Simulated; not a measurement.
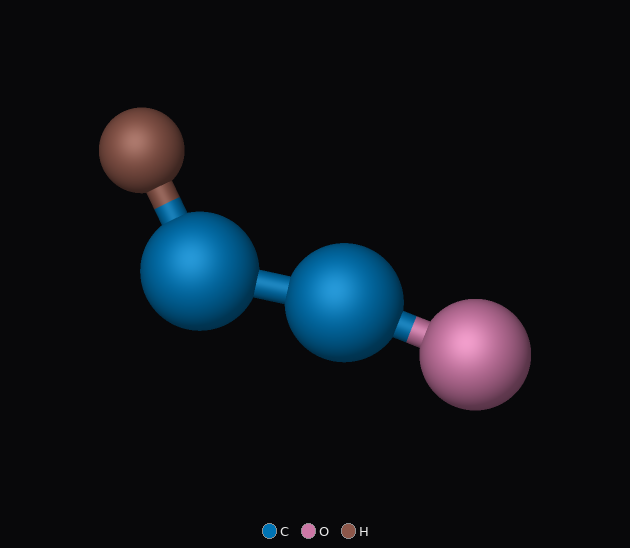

Starting geometry of the run.

The calculation was set up as follows.

```yaml
crystal:
  periodic: [false, false, false]
  atoms:
    - {symbol: C, position_ang: [0.090214, 0.622631, -0.078407]}
    - {symbol: C, position_ang: [0.112405, -0.370402, 0.215880]}
    - {symbol: O, position_ang: [0.247457, -1.270726, 0.599819]}
    - {symbol: H, position_ang: [-0.450076, 1.018497, -0.737293]}
basis:
  gaussian: {orbitals: def2-SVPD}
total_charge: -1
hamiltonian: {xc: pbe, dispersion: d4}
relax: {f_tol: 0.03, max_steps: 250}
```

Command:

```sh
dft run in.yaml --threads 2 --pin off --events-out ev --progress --plain --max-ram 4352MiB
```

Output (its end):

```
587 factors; their error is unknown
mean field -4128.83611354 eV, -151.7319285469 hartree, gradient 2.3e-5 eV, S^2 0.000000; 1 other end points of the search recorded, 0 dependent functions left out
the calculation of the forces begins
reference -4128.83614807 eV, -151.7319298160 hartree; 11, 11 occupied and 60, 60 virtual orbitals, 587 factors
Total energy: -4128.89108276 eV, -151.7339486287 hartree
Atom 0 at     0.064214     0.749905    -0.139723 Å, force    -0.000601     0.005622    -0.002151 eV/Å
Atom 1 at     0.130040    -0.465503     0.259869 Å, force    -0.007307     0.018092    -0.012396 eV/Å
Atom 2 at     0.326522    -1.574183     0.763410 Å, force     0.004641    -0.017945     0.009639 eV/Å
Atom 3 at    -0.520776     1.289781    -0.883558 Å, force     0.003267    -0.005769     0.004908 eV/Å
Dipole moment:    -0.139000    -0.200849    -0.086700 e Å
```

Time and hardware: the run behind this (4 atoms in its input) took 4.2 s of wall time on 2 threads of Arm Neoverse V2. The host was shared, so the time is rough. The program was a development build.
